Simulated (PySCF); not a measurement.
## C6H4N2: NMR shielding calculation

System: C6H4N2.
Method: GIAO WP04/pcSseg-2 NMR shielding, non-relativistic, IEF-PCM chloroform (PySCF 2.14.0).

The geometry comes from this level: PBE0-D3(BJ)/def2-TZVP. Figures and captions count atoms from 1; the log counts them from 0 in places.

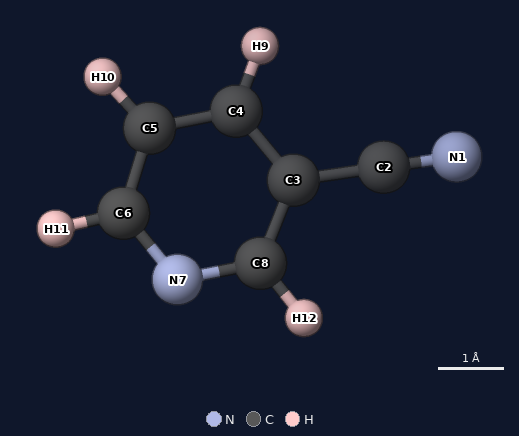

Figure 1. The input geometry (ball-and-stick view, seen on its broad side; atoms are numbered from 1 in the order of the input).

## The input
```
{"job": {"kind": "nmr", "xc": "WP04", "basis": "pcSseg-2", "pop": false, "solvent": "chloroform"}, "charge": 0, "multiplicity": 1}
N      3.369474     0.965525    -0.086270
C      2.274267     0.610868    -0.058878
C      0.920904     0.167069    -0.024331
C     -0.135127     1.074743    -0.000876
C     -1.423447     0.578983     0.032778
C     -1.605680    -0.797165     0.041758
N     -0.605343    -1.672268     0.019402
C      0.629222    -1.198786    -0.012953
H      0.062233     2.139565    -0.009060
H     -2.277068     1.244561     0.051986
H     -2.607078    -1.216702     0.068347
H      1.437493    -1.923439    -0.030944
```

The first line tells a small driver script what to run in PySCF; the rest is the geometry in Å.

Command:
```bash
OMP_NUM_THREADS=1 python <driver script> task.json out
```

## Log
```
coarse grid: 11120 points
cycle   1  E = -348.4401633832  dE =  1.304e+00  |g| = 7.224e-01  |ddm| = 2.781e+00
cycle   2  E = -348.1161886337  dE =  3.240e-01  |g| = 1.390e+00  |ddm| = 2.163e+00
cycle   3  E = -348.5311501980  dE = -4.150e-01  |g| = 3.193e-01  |ddm| = 1.448e+00
cycle   4  E = -348.5546155429  dE = -2.347e-02  |g| = 7.771e-02  |ddm| = 2.841e-01
cycle   5  E = -348.5556902225  dE = -1.075e-03  |g| = 3.413e-02  |ddm| = 7.330e-02
cycle   6  E = -348.5559144898  dE = -2.243e-04  |g| = 9.914e-03  |ddm| = 3.013e-02
cycle   7  E = -348.5559337613  dE = -1.927e-05  |g| = 3.224e-03  |ddm| = 8.995e-03
cycle   8  E = -348.5559362747  dE = -2.513e-06  |g| = 8.312e-04  |ddm| = 2.811e-03
final grid: 110720 points
cycle   9  E = -348.5762437805  dE = -1.632e-04  |g| = 7.086e-03  |ddm| = 9.124e-02
cycle  10  E = -348.5762370086  dE =  6.772e-06  |g| = 8.784e-03  |ddm| = 1.592e-02
cycle  11  E = -348.5762548034  dE = -1.779e-05  |g| = 2.575e-03  |ddm| = 8.851e-03
cycle  12  E = -348.5762560941  dE = -1.291e-06  |g| = 9.253e-04  |ddm| = 2.630e-03
cycle  13  E = -348.5762562226  dE = -1.285e-07  |g| = 4.735e-04  |ddm| = 7.847e-04
cycle  14  E = -348.5762562698  dE = -4.723e-08  |g| = 1.521e-04  |ddm| = 3.577e-04
cycle  15  E = -348.5762562750  dE = -5.164e-09  |g| = 2.653e-05  |ddm| = 1.528e-04
cycle  16  E = -348.5762562752  dE = -1.603e-10  |g| = 9.610e-06  |ddm| = 2.818e-05
```

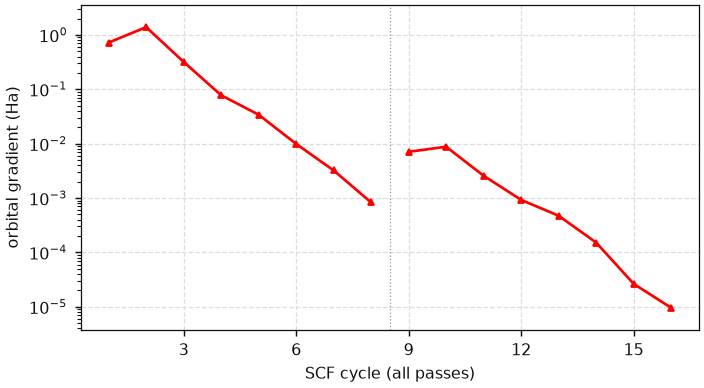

Figure 2. Convergence of the self-consistent field: orbital gradient against the SCF cycle. The dotted line marks the change from a coarse to the final integration grid. The first 8 cycles use a coarse grid, the final grid takes over at cycle 9, and the field converges after 16 cycles in all.

```
converged SCF energy = -348.5762562752

GIAO shielding tensors (ppm)
atom      isotropic    diamagn.    paramagn.     s11        s22        s33       span
  0 N      -45.397     332.498    -377.894   -198.858   -172.278    234.946    433.804
  1 C       48.840     260.268    -211.429    -75.199    -63.886    285.605    360.804
  2 C       56.921     257.476    -200.555    -49.865     66.273    154.355    204.220
  3 C       22.112     255.189    -233.078    -92.687     -7.612    166.634    259.321
  4 C       41.923     256.077    -214.154    -73.645     30.504    168.911    242.555
  5 C        9.641     252.248    -242.607   -103.893     -3.168    135.984    239.877
  6 N      -99.838     319.329    -419.167   -395.875   -189.507    285.868    681.743
  7 C        8.216     254.416    -246.200   -104.115     -3.794    132.557    236.673
  8 H       23.710      31.020      -7.309     20.643     22.187     28.302      7.659
  9 H       24.272      30.295      -6.022     21.535     23.367     27.915      6.380
 10 H       22.916      29.245      -6.329     19.488     22.199     27.061      7.573
 11 H       22.800      30.585      -7.785     19.132     21.201     28.067      8.936
```

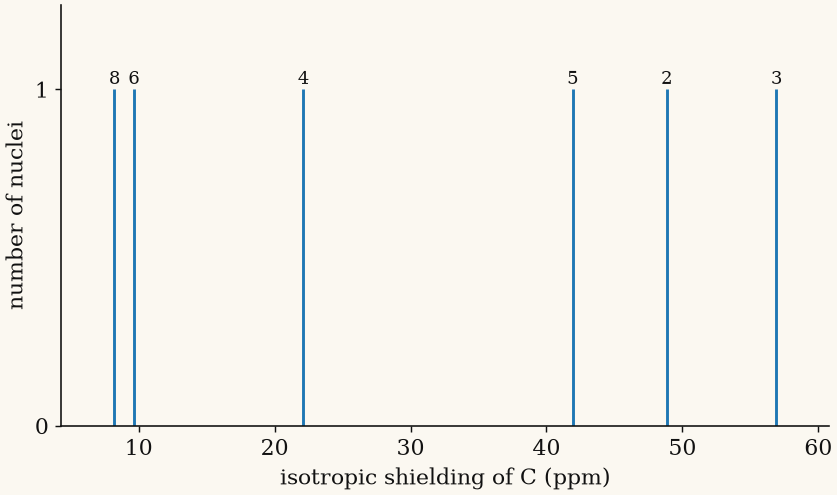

Figure 3. Isotropic shieldings of the carbon nuclei in this fixed geometry, labelled by atom number; shielding grows to the right, so chemical shift grows to the left. The least shielded is C8 (8.2 ppm), the most shielded C3 (56.9 ppm).

## Results in brief

| quantity | value |
| --- | --- |
| outcome | converged |
| total energy | −348.576256 hartree |
| HOMO | −9.18 eV |
| LUMO | −3.92 eV |
| dipole moment | 4.99 D |
| isotropic shielding, N | −99.8 to −45.4 ppm |
| isotropic shielding, C | 8.2 to 56.9 ppm |
| isotropic shielding, H | 22.8 to 24.3 ppm |
| hardware | 1 CPU thread, shared host |
| wall time | 48 s |
| peak memory | 1.5 GiB |

Hardware used: one thread of AMD EPYC 7R43. The machine was shared with other jobs.
